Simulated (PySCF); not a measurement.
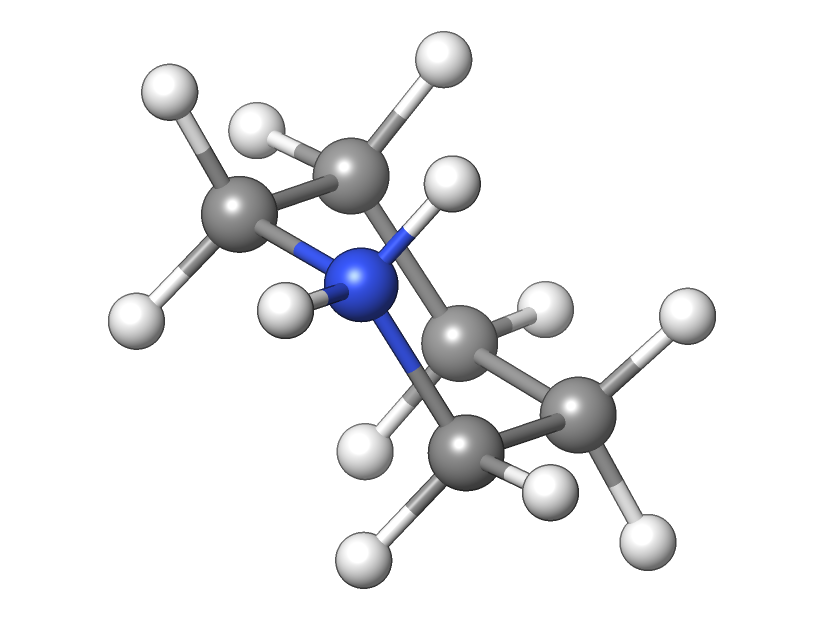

A ball-and-stick model of a molecule. Colours: carbon grey, nitrogen blue, hydrogen white.

The species has charge +1 and is a spin singlet.

Give the formula.

Answer. C5H12N(+), 18 atoms: 5 carbon, 12 hydrogen and 1 nitrogen.

How many bonds of each kind are drawn?

Answer. 10 C–H, 4 C–C, 2 C–N, 2 N–H.

What is its SMILES?

Answer. C1CC[NH2+]CC1

The parts below concern this one geometry. Atoms keep their numbers from picture to picture. The geometry was computed by an optimisation with PBE0-D3(BJ)/def2-SVP. No frequency run is at hand to confirm it as a minimum.

### Symmetry

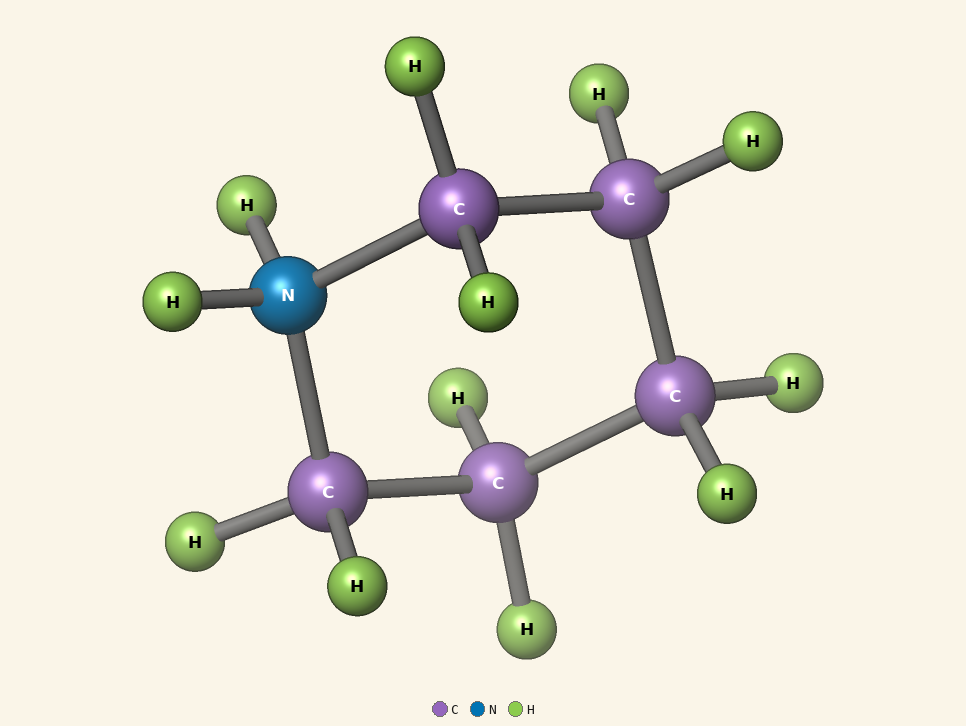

Atoms fade into the background with distance from the viewer. No frequency run is at hand to confirm it as a minimum.

Which symmetry elements does this geometry have?

Answer. It has 1 mirror plane, so the point group is Cs. The group has 2 operations. The geometry is achiral, and symmetry allows a dipole moment.

### NMR shielding

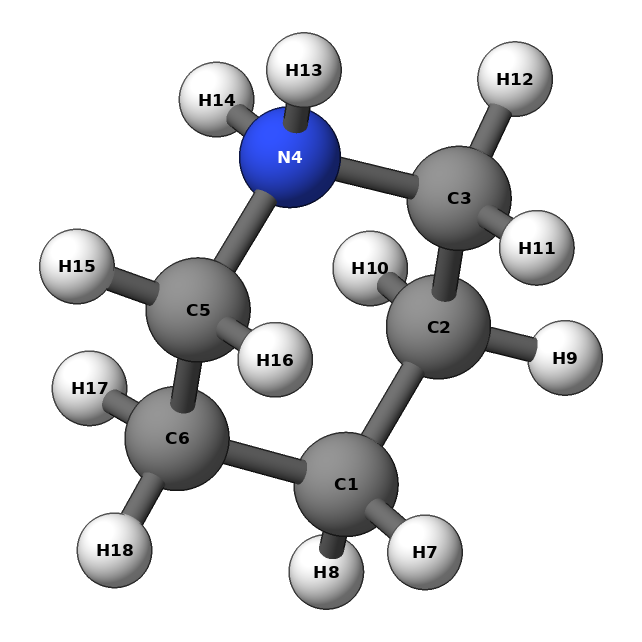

No frequency run is at hand to confirm it as a minimum. Method: GIAO B97-2/pcSseg-1 NMR shielding, non-relativistic, gas phase (PySCF 2.14.0). Principal shieldings σ11 ≤ σ22 ≤ σ33, span Ω = σ33 − σ11, skew κ = 3(σiso − σ22)/Ω.

Give the shielding tensors of the N atoms.

| atom | σ11 | σ22 | σ33 | σiso | Ω | κ |
| --- | --- | --- | --- | --- | --- | --- |
| N4 | 182.5 | 188.1 | 206.6 | 192.4 | 24.1 | 0.54 |

Shieldings and span in ppm.

### Spin–spin coupling

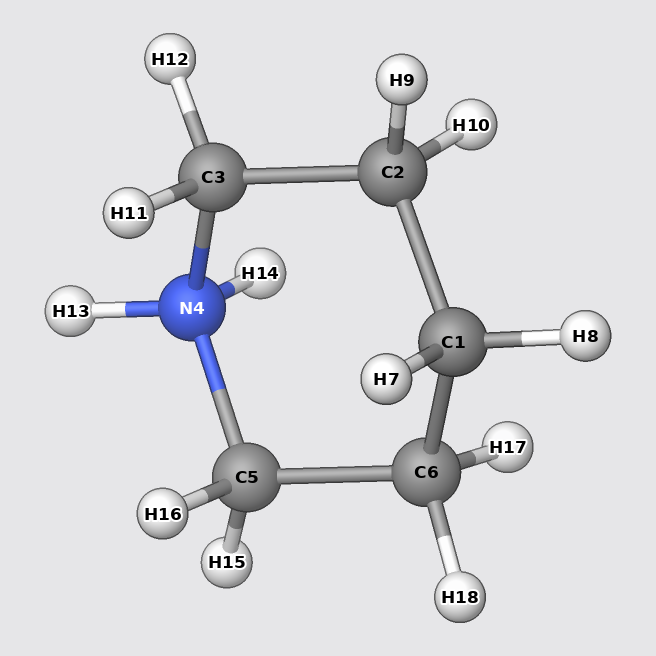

No frequency run is at hand to confirm it as a minimum. Method: B3LYP/pcJ-1 indirect spin-spin coupling, non-relativistic, gas phase (PySCF 2.14.0). Isotopes: 13C, 1H, 15N.

Give the spin–spin coupling constants of these pairs, with the number of bonds between them: N4/H11, C1/N4, N4/H9, N4/H10, N4/H18.

```
   pair  bonds apart  J (Hz)
N4, H11            2    −0.7
 C1, N4            3    −1.0
 N4, H9            3    −7.5
N4, H10            3    −1.7
N4, H18            3    −7.5
```

### Quadrupole coupling

No frequency run is at hand to confirm it as a minimum. Electric field gradients from the ground-state density, B3LYP/pcJ-1 (PySCF 2.14.0), non-relativistic apart from any core potentials.

Give the largest field-gradient component, the quadrupole coupling constant and the asymmetry for 14N at N4 (Q = 20.44 mb).

```json
{"atom": "N4", "V_zz (a.u.)": "−0.042", "e²qQ/h (MHz)": "−0.201", "η": "0.24"}
```

Wall time of the runs with 18 atoms in the input: B97-2/pcSseg-1 NMR shielding, 15 s; PBE0-D3(BJ)/def2-SVP geometry optimisation, 53 s; B3LYP/pcJ-1 indirect spin-spin coupling, 69 s. They ran on one thread (processor not recorded). The times give a sense of scale, and aren't a controlled comparison.
